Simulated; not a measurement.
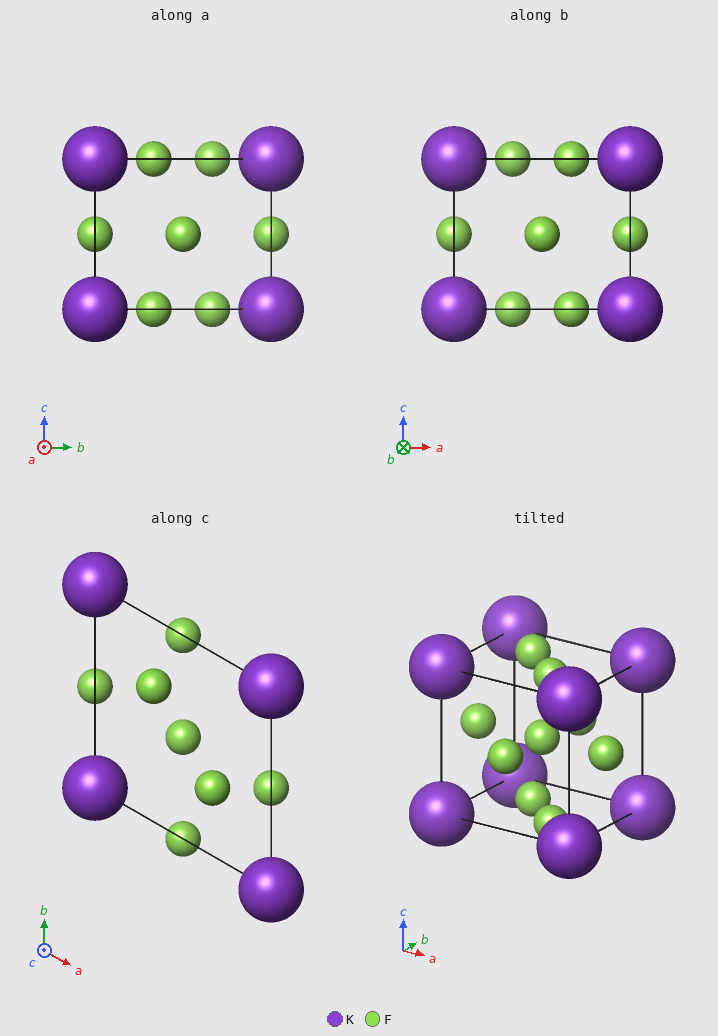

Spheres-only drawing of the structure, looking along the a axis, along the b axis, along the c axis and slightly off an axis. The edges of the conventional unit cell are marked.

Lattice parameters: a = 5.058 Å, b = 5.058 Å, c = 3.738 Å, α = 90.00°, β = 90.00°, γ = 120.00°.

Q: Convert the drawing into a table of Wyckoff sites.

A: Space group P6/mmm (No. 191).
| atom | site | x | y | z |
| --- | --- | --- | --- | --- |
| K | 1a | 0.0000 | 0.0000 | 0.0000 |
| F | 2c | 0.3333 | 0.6667 | 0.0000 |
| F | 3g | 0.5000 | 0.0000 | 0.5000 |

The structure comes from a textbook structure type filled with these elements (whether it is the usual form wasn't checked). Earlier steps of the study may have refined or changed the cell and positions. The program was used for an electronic-structure calculation on it.

Time and hardware: the PBE single point behind this (6 atoms in its input) needed 16 s on one thread of Intel Xeon Platinum 8259CL (Skylake/Cascade Lake), with a peak memory of 0.45 GiB. The host was shared, so the time is rough. The program was a development build.
